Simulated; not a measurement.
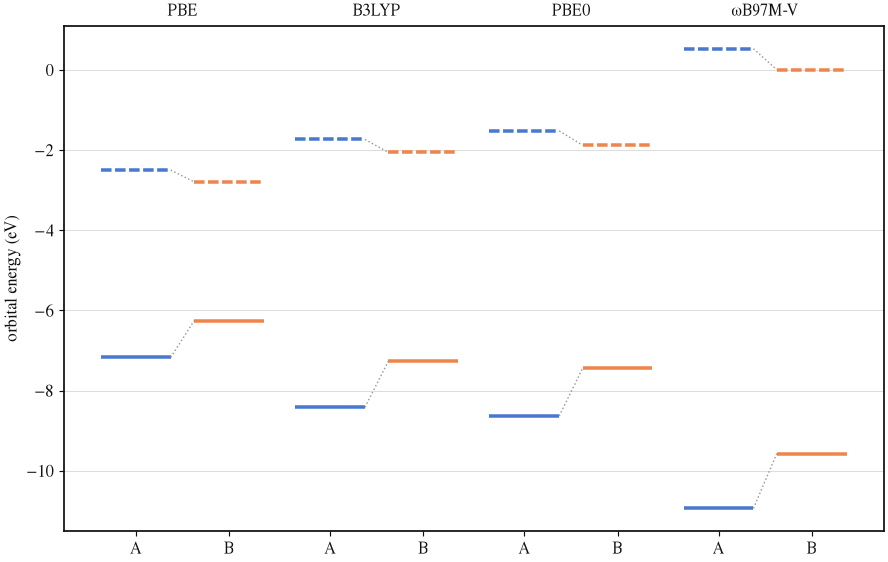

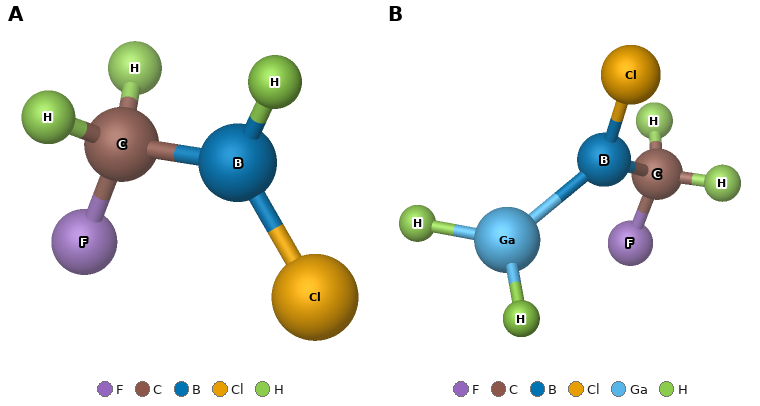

One change: A, CH₃BClF (SMILES FCBCl), becomes B, CH₄BClFGa (SMILES FC[B](Cl)[GaH2]). H on B is replaced by GaH₂. HOMO (solid) and LUMO (dashed) computed in def2-TZVPP at PBE0-D4/def2-TZVP geometries, both minima by their frequencies, gas phase. Empty levels above zero depend strongly on the basis.

Question: What does the change do to HOMO and LUMO?

Answer: PBE: the HOMO rises by 0.91 eV, the LUMO falls by 0.29 eV, and the separation goes from 4.67 to 3.47 eV. B3LYP: the HOMO rises by 1.15 eV, the LUMO falls by 0.32 eV, and the separation goes from 6.68 to 5.21 eV. PBE0: the HOMO rises by 1.19 eV, the LUMO falls by 0.36 eV, and the separation goes from 7.11 to 5.57 eV. ωB97M-V: the HOMO rises by 1.37 eV, the LUMO falls by 0.52 eV, and the separation goes from 11.47 to 9.58 eV.

Question: Do the functionals agree on the effect?

Answer: They agree on the direction for both levels; the HOMO shift lies between 0.91 and 1.37 eV and the LUMO shift between −0.52 and −0.29 eV, while the separations themselves differ by up to 6.8 eV between functionals.

Note: one conformer of each flexible molecule.
